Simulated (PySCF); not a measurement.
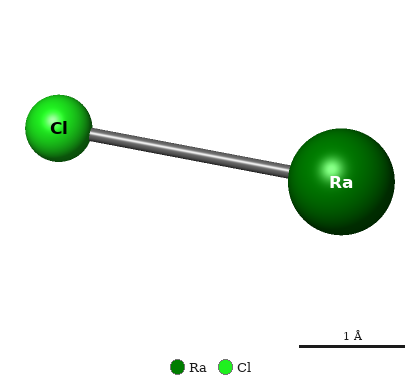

A diatomic species, drawn at its CCSD(T)/cc-pVTZ-DK/X2C (UHF) bond length. Charge 0, doublet. Singly occupied orbitals: σ↑. Program: PySCF 2.14.0; spin-free X2C-1e, Gaussian nucleus.

Give the equilibrium distance, the harmonic wavenumber and the dissociation energy to ground-configuration atoms with B97-3/cc-pVTZ-DK/X2C (UKS); CCSD(T)/cc-pVTZ-DK/X2C (UHF); CCSD/cc-pVTZ-DK/X2C (UHF); HF/cc-pVTZ-DK/X2C (UHF); M06-L/cc-pVTZ-DK/X2C (UKS); r2SCAN/cc-pVTZ-DK/X2C (UKS).

The species is RaCl.

```
                       level  r_e (Å)  ω_e (cm⁻¹)  D_e (eV)
  B97-3/cc-pVTZ-DK/X2C (UKS)    2.809         245      4.04
CCSD(T)/cc-pVTZ-DK/X2C (UHF)    2.806         251      4.03
   CCSD/cc-pVTZ-DK/X2C (UHF)    2.812         250      3.99
     HF/cc-pVTZ-DK/X2C (UHF)    2.876         238      3.57
  M06-L/cc-pVTZ-DK/X2C (UKS)    2.812         245      4.14
 r2SCAN/cc-pVTZ-DK/X2C (UKS)    2.791         250      4.60
```
